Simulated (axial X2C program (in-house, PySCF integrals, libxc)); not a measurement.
# Relativistic diatomic calculation, with input and output: BkFe

- system: BkFe, single determinant with M_S = 7/2 and |Λ| = 3 (not the lowest found).
- method: PBE0, spin-free X2C-1e, Bk dyall-v3z, Fe dyall-v3z (cores contracted) (axial X2C program (in-house, PySCF integrals, libxc))

**Input**
```
{"zs": [97, 26], "q": 0, "bas": ["dyall-v3z", "dyall-v3z"], "levels": ["PBE0", "HF", "PBE", "BLYP"], "cc": false, "r0": 2.84}
```

The line is the task of a batch: nuclear charges, charge, bases, the levels to run, a first guess of the distance and further settings. This report covers PBE0 without spin-orbit coupling. The log is that of the reference distance 2.838 Å.

The run was one of a batch that the task file lists, launched with:
```bash
python <driver script> task.json out
```

**The program's output**
```
spin-free X2C-1e  PBE0
basis functions 321  fitting functions 1558  grid points 5804
iter        total energy     max residual
   1     -33360.652318221     7.44e-01
   2     -33360.661431065     6.95e-04
   3     -33360.661432428     3.42e-04
   4     -33360.661434795     8.11e-05
   5     -33360.661434739     1.03e-04
   6     -33360.661435000     2.95e-05
   7     -33360.661435011     5.69e-06
   8     -33360.661435013     4.98e-06
   9     -33360.661435015     2.65e-06
converged
one-electron -46182.66402493  Coulomb 12945.12023229  exact exchange -145.80113007  xc functional -447.57194781  nuclear repulsion 470.25543550
```

**The points of the curve**

| R (Å) | E (hartree) | dipole (D; origin at the first atom, positive when the second is positive) | highest filled (eV) | lowest empty (eV) |
| --- | --- | --- | --- | --- |
| 2.469 | −33360.657158 | −2.12 | −3.48 | −2.16 |
| 2.583 | −33360.660184 | −2.20 | −3.48 | −2.19 |
| 2.668 | −33360.661397 | −2.26 | −3.50 | −2.22 |
| 2.753 | −33360.661780 | −2.33 | −3.52 | −2.25 |
| 2.838 | −33360.661435 | −2.40 | −3.55 | −2.29 |
| 2.937 | −33360.660287 | −2.50 | −3.58 | −2.34 |
| 3.037 | −33360.658513 | −2.59 | −3.62 | −2.39 |
| 3.164 | −33360.655605 | −2.71 | −3.66 | −2.45 |
| 3.321 | −33360.651489 | −2.82 | −3.72 | −2.52 |

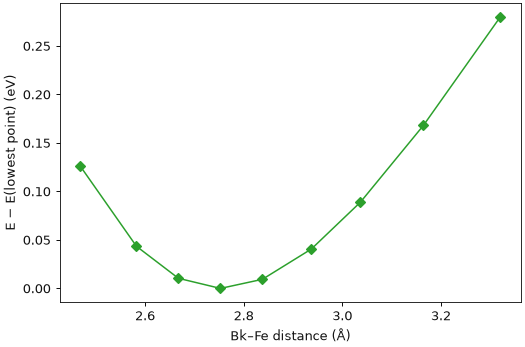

*Energy at 9 bond lengths, for one set of occupations held fixed; the line joins the points.*

A polynomial of degree 6 through 9 points gives rₑ = 2.753 Å, ωₑ = 127.5 cm⁻¹, ωₑxₑ = 0.42 cm⁻¹ and Bₑ = 0.04878 cm⁻¹. The whole curve lies above Bk + Fe, so the molecule isn't bound against them at this level.

**Results in brief**

- outcome: converged
- bond length rₑ: 2.753 Å
- ωₑ: 127.5 cm⁻¹
- energy at the minimum: −33360.66178 hartree
- depth below the fragments: −0.12 eV
- largest ⟨S²⟩ along the curve: 16.87
- hardware: 1 thread of Arm Neoverse N1, 98 GiB of memory available, shared host
- wall time: 42 s
- peak memory: 0.91 GiB
